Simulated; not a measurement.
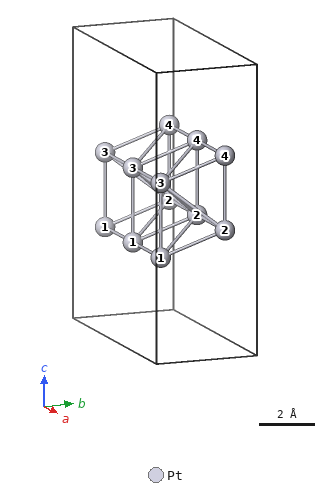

The structure (ball-and-stick view of the 3 × 1 repeat of the cell, with the vacuum cut short, seen slightly off an axis; atoms are numbered from 1 in the order of the input). An atom can appear more than once, as a periodic image.

Single-point calculation of Pt

System: Pt (slab, 4 atoms in the cell).
Method: DFT, PBE, all-electron LAPW, Dirac equation with spin-orbit coupling.

The run did not end well. It belongs to a series of runs on one base structure; here: spin-orbit coupling on, LAPW. Figures and captions count atoms from 1; the log counts them from 0 in places.

Input
```yaml
crystal:
  lattice:
    - [2.8085470212, 0.0, 0.0]
    - [0.0, 3.971885288, 0.0]
    - [0.0, 0.0, 20.2128]
  atoms:
    - { symbol: Pt, position: [0.25, 0.25, 0.4017969771] }
    - { symbol: Pt, position: [0.75, 0.75, 0.4591172155] }
    - { symbol: Pt, position: [0.25, 0.25, 0.5408827829] }
    - { symbol: Pt, position: [0.75, 0.75, 0.5982030241] }
kpoints:
  mp_grid: { grid: [14, 10, 1] }
scf:
  occupations: { method: fermi_dirac, width: 0.1 }
hamiltonian:
  xc: pbe
  pseudopotentials: { kind: all_electron, lapw: { basis_error: 0.001 } }
output:
  forces: true
  stress: true
  eigenvalues: true
efield:
  axis: 3
  amplitude: 0
  dipole_correction: true
magnetization:
  noncollinear: true
  spin_orbit: true
```

Run on 1 thread of Arm Neoverse V2, 24 GiB of memory available, shared host.

Command:
```bash
dft run input.yaml --threads 1 --pin off --max-ram 3584MiB --backend cpu --events-out ev --progress --plain --runs-dir out
```

Log
```
LAPW: plane waves up to 8.715 Å⁻¹, error target 1.0e-3 eV per atom; Dirac's equation on spinors; Pt in spheres of 1.347 Å, 42 of its electrons in bands (how accurate: hamiltonian.pseudopotentials.lapw.basis_error, Limitations)
Engine: dft, aarch64-unknown-linux-gnu
Pseudopotentials: kind: all_electron
Pseudopotential: Pt, LAPW, valence charge 42, lapw/all_electron/dirac/gaussian/Pt, Dirac's equation, gaussian nucleus
Functional definition: PBE
  parameter kappa = 0.804
  parameter beta = 0.06672455060314922
  exchange = pbe_x(kappa = kappa, mu = beta*pi^2/3)
  correlation = pbe_c(beta = beta)
non-collinear run that drives no moment, with spin-orbit: no starting moment large enough to seed its density (crystal.atoms[].spin), no starting occupations that ask for one, no magnetisation constraint and no magnetic field, so the semilocal B_xc is pinned to zero
Crystal: 4 atoms, lattice volume = 225.478 Å³
Basis set: ecut = 289.36240252393065 eV, 2521 PW (Γ), exchange–correlation at level 2
Bands: 202, of which v1, the nominal top of the filled ones, is band 168 counted from 1 (167 counted from 0)
Symmetry: 4 space group operations + 4 with time reversal
k-points: 48 of 140
Non-local potential: Pt, projectors of the file, none
Initial density: superposition of atomic densities (neutral atoms: chi_scale 0, normalization atom)
Initial wavefunctions: plane waves of lowest kinetic energy (no species holds an atomic orbital)
Functional: x = pbe(κ = 0.804, μ = 0.2195149727645171), c = pbe(β = 0.06672455060314922)
WARN: Davidson cushion dropped: with the persistent Ritz cushion the entry's largest phase would hold 3.58 GiB against the 3.50 GiB of host memory that it is held to; no solve now takes extra bands over from the last
iter 1 solved again at ethr=5.76e-4 eV; its pass at ethr=1.00e-1 eV (dr2=9.67e-1 eV) is discarded
SCF iter   1: F=—  HF=-2007454.168824 eV  |F-HF|=—  |Δ(HF+E_count)|=         —  Δρ=2.15e-2  dr2=9.67e-1  dr2_m=0.00e0 (ungated)  ethr=5.76e-4  |M|=0.00e0 ∫|m|=0.00e0 μB  β_m=1.00  p=-0.000 e·Å  D=-1.11e-13 V/Å  ΔV_dip=0.00 eV  dr2_dipole=8.21e-15  V_vac-E_F(+/−)=4.78/4.78 eV  ⟨swp⟩=2.5  Hψ=54292  notcnv=0
efield: sawtooth ramp at fractional position 0.9500 (placed from the atoms, in the widest stretch of the axis that holds none; the zero of the levels goes with the place), width 0.1000; the density the first Hamiltonian is built on has a dipole p = 0.000 e·Å; the dipole correction subtracts the counter field D = 2.45e-13 V/Å, which shifts the + side's vacuum level by -0.00 eV against the − side's; the planar-averaged density in the ramp window peaks in size at 2.6e-7 e/Å³
preconditioner: auto → LDOS  [metal: Δε(μ)=0.015 eV  Ē_g=9.976 eV  σ=0.100 eV  W_gap=0.04  n_scr=60 (ndim 8)  ℏωp=15.6 eV  f_vac=0.678  D(μ)=6.09/eV (n_scr^D=32)  β→1.0]
spin=Noncollinear: LDOS preconditioning applied to the charge; magnetization (m_x, m_y, m_z) channels mix plain (no charge-response kernel on spin).
SCF iter   2: F=—  HF=-2007453.579806 eV  |F-HF|=—  |Δ(HF+E_count)|=   5.89e-1  Δρ=9.30e-3  dr2=6.09e-1  dr2_m=0.00e0 (ungated)  ethr=5.76e-4  |M|=0.00e0 ∫|m|=0.00e0 μB  β_m=0.80  p=-0.000 e·Å  D=-3.43e-9 V/Å  ΔV_dip=0.00 eV  dr2_dipole=5.27e-16  V_vac-E_F(+/−)=5.27/5.27 eV  ⟨swp⟩=5.6  Hψ=31108  notcnv=0  defer=192
```

What the run reported

| quantity | value |
| --- | --- |
| outcome | stopped at the time limit |
| wall time | 15 min |
| peak memory | 2.9 GiB |

What went wrong

The run was cut off by its time limit, so the output is incomplete.
